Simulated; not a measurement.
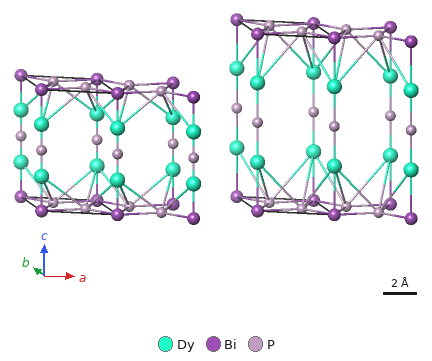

Two geometries of solid Dy2BiP3 (a generated structure, set up in P6/mmm) (coarse preliminary run), drawn at one scale. One is the start of a relaxation, the other its converged end. Style: ball-and-stick. Shown: the cell of the calculation, repeated 2 × 1 × 1 with one cell outlined, slightly off an axis.

The calculation used DFT PBE, scalar-relativistic, plane waves, PAW; 4f electrons in the core of a trivalent norm-conserving potential. Settings: plane-wave cutoff 630 eV; k-point mesh 6 × 6 × 2; occupations gaussian; smearing width 0.1 eV; no spin polarisation; cell and atoms relaxed; force threshold 0.04 eV/Å; at most 70 steps.

Question: Which one is relaxed?

Answer: The right one is the relaxed one. The energy falls by 5192 meV per atom in 12 accepted moves (14 points after the start). The largest force component goes from 26 to 0.0043 eV/Å. Pressure: 73.93 GPa at the start and −0.13 GPa at the end. At 2 points the geometry stayed and the basis and grid were re-selected for the new cell (energy shift of 102 meV per atom at most each time). The largest moves relative to the cell, 0.12 Å, are those of Dy atoms. P and Bi stay in place. Cell: a = b 4.844 → 4.892 Å (+1.0 %), c 7.606 → 11.090 Å (+45.8 %). Volume +48.7 %. Some distances before and after: Dy–Dy 3.258 → 4.981 Å, Bi–Dy 2.174 → 3.055 Å, Dy–P 1.629 → 2.490 Å, Dy–P 3.543 → 4.160 Å. The space group stays P6/mmm (No. 191). The run took 6 min on 1 thread of Intel(R) Xeon(R) Processor @ 2.50GHz (Skylake/Cascade Lake) (shared host), peak memory 0.64 GiB.

Limits of the set-up: the k-point mesh is coarse for a cell with partly filled bands.
